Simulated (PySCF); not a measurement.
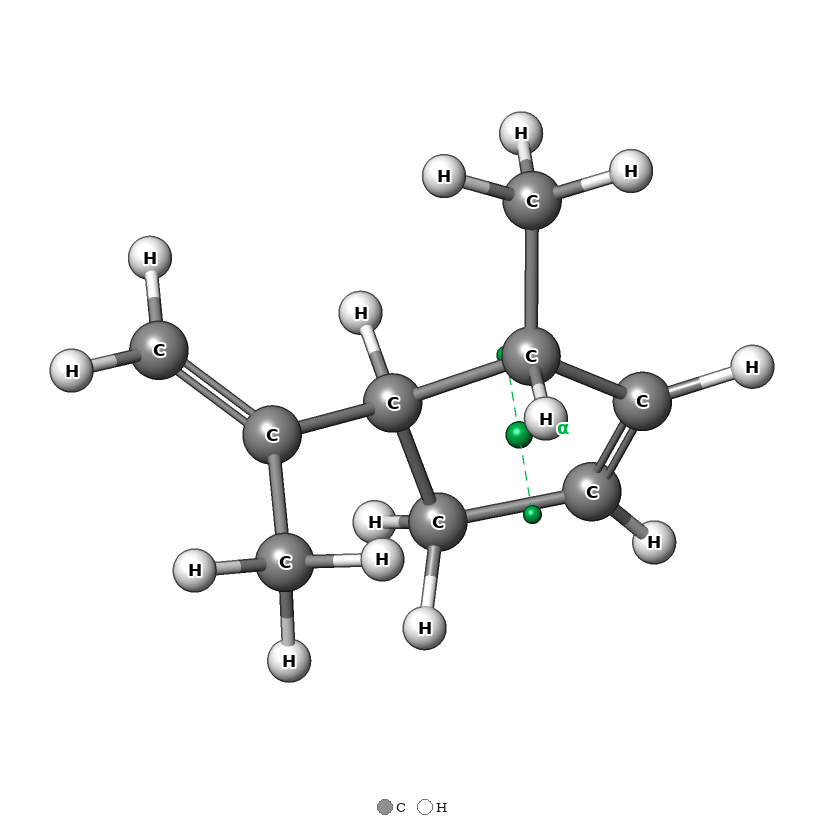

The small points mark where nucleus-independent chemical shifts (NICS) were computed: at the centre of each lettered ring and 1 Å above and below it. The geometry was computed by an optimisation with PBE0-D3(BJ)/def2-SVP. No frequency run is at hand to confirm it as a minimum. Method: GIAO PBE0/pcSseg-1 NMR shielding, non-relativistic, IEF-PCM methanol (PySCF 2.14.0).

Give NICS(0), NICS(1) and the out-of-plane component NICS(1)zz for each ring (means of the two sides).

```csv
ring,members,NICS(0),NICS(1),NICS(1)zz
α,C5,−2.7,−3.4,−2.1
```

Values in ppm.

Question: What do the values say about the ring currents?

Answer: Ring α: weak, as in a non-aromatic ring. NICS is one index among several.

The PBE0/pcSseg-1 NMR shielding run behind this (23 atoms in its input) needed 50 s of wall time on one thread of Intel Xeon Platinum 8375C, with a peak memory of 1.3 GiB. The host was shared with other jobs.
